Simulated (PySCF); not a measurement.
## Electronic structure of CoO (quartet) in real space

| atom | x (Å) | y (Å) | z (Å) |
| --- | --- | --- | --- |
| Co | 0.0000 | 0.0000 | -0.3445 |
| O | 0.0000 | 0.0000 | 1.2695 |

⟨S²⟩ = 3.84, above the pure value of 3.75.

Level of theory: PBE0/def2-TZVP, non-relativistic Hamiltonian with scalar-relativistic core potentials where named, at a bond length of 1.614 Å (PySCF).

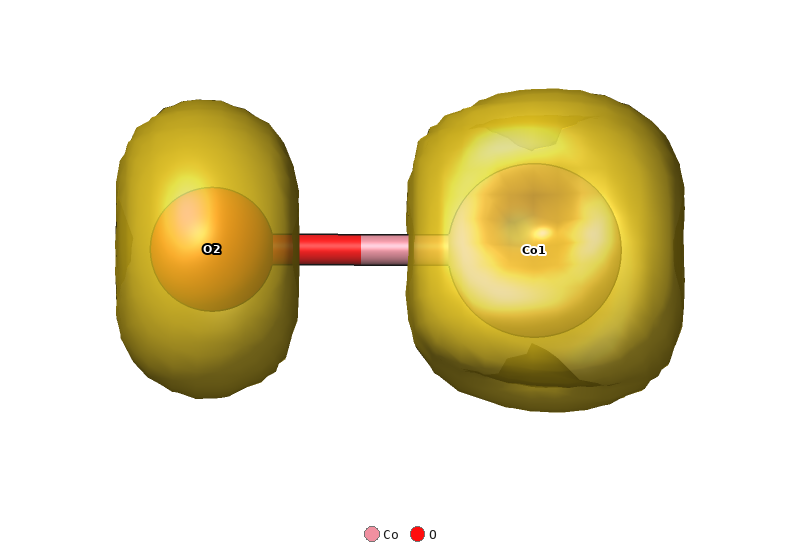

Figure 1. Isosurfaces of the spin density (α minus β) at +0.15 (yellow) and −0.15 e/Å³ (cyan), seen from one side.

Q: Which atoms carry the spin?

A: The unpaired spin (3 electrons) lies mostly on Co1 (about 2.3) and O2 (about 0.7), in electrons by Hirshfeld's partition.

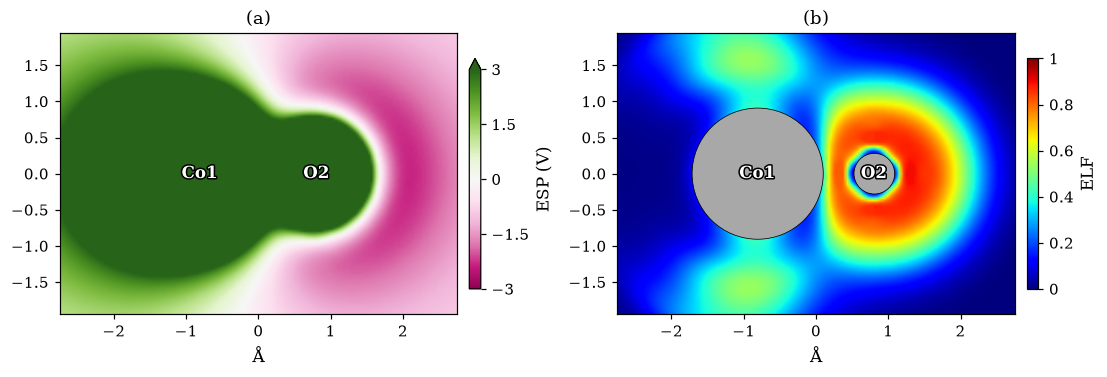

Figure 2. (a) molecular electrostatic potential; (b) electron localisation function on a plane that holds the molecular axis. Grey discs cover the atomic cores in the ELF map.

Q: What do the fields say about this system?

A: Atoms in the plane: Co and O.
Co–O (1.61 Å): the ELF peaks at about 0.80 in the valence shell of O, 0.5 Å from its nucleus, and is about 0.25 at the midpoint.
In this plane, outside the dense part of the molecule, the potential is most negative (−2.3 V) near O2.

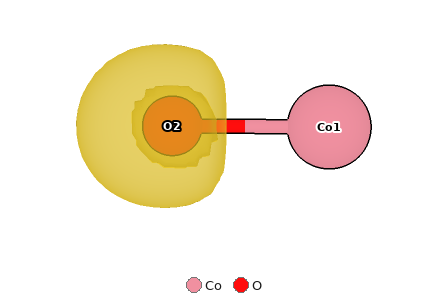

Figure 3. Isosurface of the electron localisation function at 0.75 (yellow), seen from one side. Core shells and regions of very low density are left out.

Q: Describe the localisation domains.

A: The surface consists of one region wrapped around O (its valence shell).

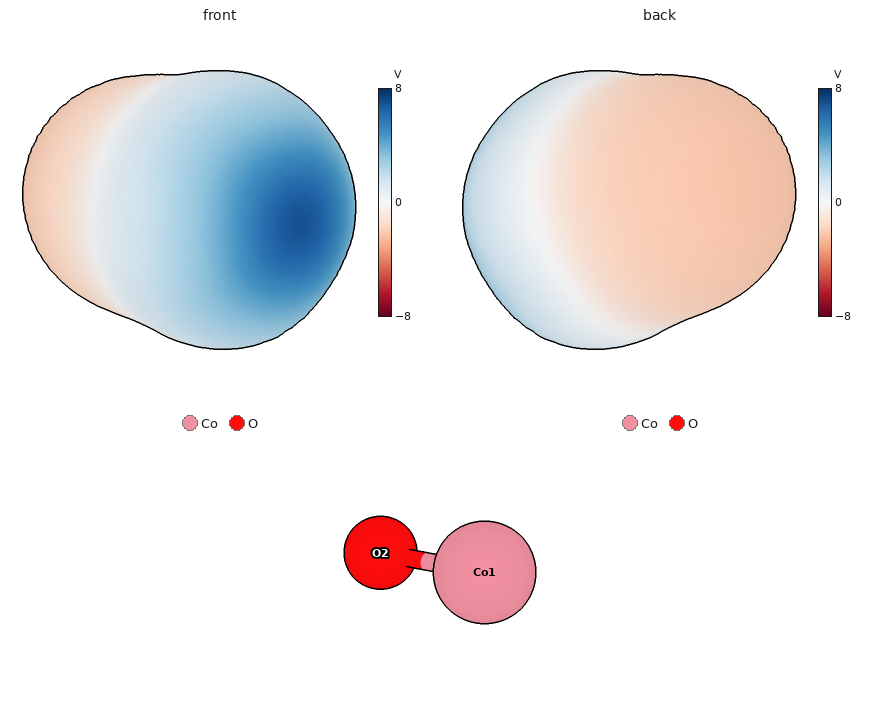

Figure 4. The electrostatic potential painted on the density surface at 0.004 e/bohr³, seen from the front and from behind; red is negative and blue positive. The bare structure is drawn below in the same view.

Q: Which sites attract a positive test charge, and which a negative one?

A: A positive charge is drawn to the negative regions and a negative charge to the positive ones. The most negative region (about −2.2 V) lies over O2, the most positive (about +6.8 V) over Co1. O2 is a likely acceptor of a hydrogen bond.
